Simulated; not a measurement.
**HfGe3W2: what a guessed cell relaxes into**

The task: take a trial cell of HfGe3W2 to zero force and stress.

Program: an electronic-structure code. Level of theory: DFT PBE, scalar-relativistic, plane waves, PAW. These are calculated values, not measurements.

1 further run of the same task is left out (it didn't finish).

## 1. Starting point

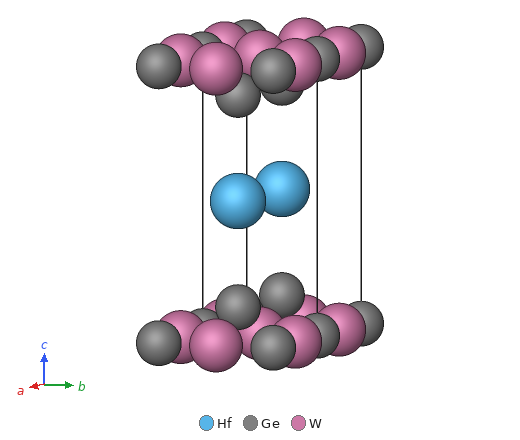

The starting structure, seen slightly off an axis (hafnium blue, germanium grey, tungsten pink). 2×1×1 cells are drawn. Atoms on the faces are drawn again on the opposite ones.

As a file:

```
Hf Ge W
1.0
     3.80248    0.00000    0.00000
     0.00000    3.80248    0.00000
     0.00000    0.00000    8.63557
Hf Ge W
1 3 2
Cartesian
  1.9012 1.9012 4.3178
  0.0000 0.0000 0.0000
  1.9012 1.9012 7.6279
  1.9012 1.9012 1.0077
  0.0000 1.9012 0.0000
  1.9012 0.0000 0.0000
```

The cell is invented: random cell by space group and Wyckoff sites (P4/mmm, No. 123). The dimensions are guesses.

## 2. The guess as it stands, on a coarse mesh

input.yaml

```yaml
crystal:
  lattice:
    - [3.80248205, 0.0, 0.0]
    - [0.0, 3.80248205, 0.0]
    - [0.0, 0.0, 8.63556687]
  atoms:
    - { symbol: Hf, position: [0.5, 0.5, 0.5] }
    - { symbol: Ge, position: [0.0, 0.0, 0.0] }
    - { symbol: Ge, position: [0.5, 0.5, 0.88331066] }
    - { symbol: Ge, position: [0.5, 0.5, 0.11668934] }
    - { symbol: W, position: [0.0, 0.5, 0.0] }
    - { symbol: W, position: [0.5, 0.0, 0.0] }
basis:
  ecutwfc: 420
kpoints:
  mp_grid: { grid: [4, 4, 2] }
hamiltonian:
  xc: pbe
scf:
  occupations: { method: gaussian, width: 0.1 }
  lower_state_search: "off"
output:
  forces: true
  stress: true
  eigenvalues: true
```

On the command line:

```bash
$ dft run input.yaml --threads 1 --pin off --max-ram 2560MiB --backend cpu --events-out ev --progress --plain --runs-dir out
```

Standard output, shortened:

```text
[...]
SCF converged after 9 iterations
Free energy (F): -49337.397697 eV
[...]
E sigma→0 (E₀):  -49337.383542 eV
Entropy (-TS):   -0.028309 eV (-4.718 meV/atom)
Fermi energy:    13.570022 eV
[...]
--- Forces (eV/Å), atoms counted from 1 ---
  atom   1  Hf     0.00000000     0.00000000     0.00000000
  atom   2  Ge     0.00000000     0.00000000     0.00000000
  atom   3  Ge     0.00000000     0.00000000   -23.48809604
  atom   4  Ge     0.00000000     0.00000000    23.48809604
  atom   5  W      0.00000000     0.00000000     0.00000000
  atom   6  W      0.00000000    -0.00000000     0.00000000
[...]
--- Stress (GPa, compression-positive) ---
      178.176175       0.000000       0.000000
        0.000000     178.176175       0.000000
        0.000000       0.000000      51.484358
  P = ⅓ Tr σ = 135.9456 GPa (1359.456 kbar)
--- Band table (eV; the first three rows and the last of 12) ---
[...]
```

Wall time 6.8 s (1 thread of Arm Neoverse V1, shared host); peak memory 0.42 GiB.

The probe gives pressure 135.9 GPa, largest force 23.49 eV/Å, gap on this mesh none (metal). A guess like this is first relaxed loosely on the coarse mesh.

(Continued in part 2 of 3.)
